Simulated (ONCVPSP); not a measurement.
* Element: Pr (Z = 59)
* Generator: ONCVPSP 4.0.1
* Type: optimised norm-conserving Vanderbilt (ONCV)
* Functional: PBE
* Relativity: scalar-relativistic
* Frozen core: [Kr] 4d10
* Valence charge: 13
* Reference configuration: 4f3 5s2 5p6 6s1 6p1
* Partial waves: 5s+6s: rc 2.70 bohr, ncon 3, nbas 6, qcut 4.6 1/bohr, 2 projectors; 5p+6p: rc 3.45 bohr, ncon 3, nbas 7, qcut 4.4 1/bohr, 3 projectors, debl 2.8 Ha; d scattering state at 0.03 Ha: rc 3.25 bohr, ncon 5, nbas 8, qcut 2.6 1/bohr, 2 projectors, debl 2 Ha; 4f: rc 0.85 bohr, ncon 4, nbas 8, qcut 13.4 1/bohr, 2 projectors, debl 0.3 Ha
* Local potential: polynomial inside 0.65 bohr (lpopt 5, dvloc0 6 Ha)
* Core correction: Teter function, fcfact 5.25, rcfact 1.35

In the d channel the program set the typed energies aside and used -0.107, 1.893 Ha.

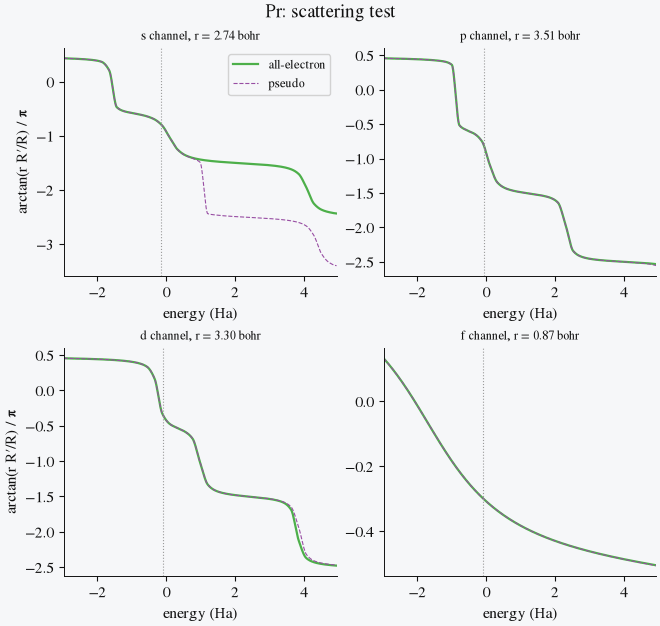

Unwrapped phase arctan(r R′/R) in units of π against energy, all-electron (solid) and pseudo (dashed); the pseudo phase is matched to the all-electron one at the reference energy. Here R(r) is the radial function. A near-vertical step is a level narrower than the spacing of the points behind the curves. The dotted line marks the reference energy of the channel.

Q: What does the plot say about ghosts?

A: Going away from the reference energies, the phases part by more than π/2 in: s at about 1.1 Ha (above its reference energy, pseudo phase lower, at the flagged ghost). Such a step is either a state that only one of the two atoms has or an ordinary level shifted in energy. The separate test gives: GHOST(-) flagged for s at -557.5 eV, p at -170.5 eV, d at -89.7 eV; GHOST(+) flagged for s at 27.8 eV. The bound ghosts lie below the range of the plot.

Q: Give the range of good agreement (0.05 rad in phase) for each channel.

A: s: up to about 0.8 Ha; p: up to about 4.9 Ha; d: up to about 3.5 Ha; f: over the whole range drawn.

The ONCVPSP run behind this needed 6 s on one thread (processor not recorded).
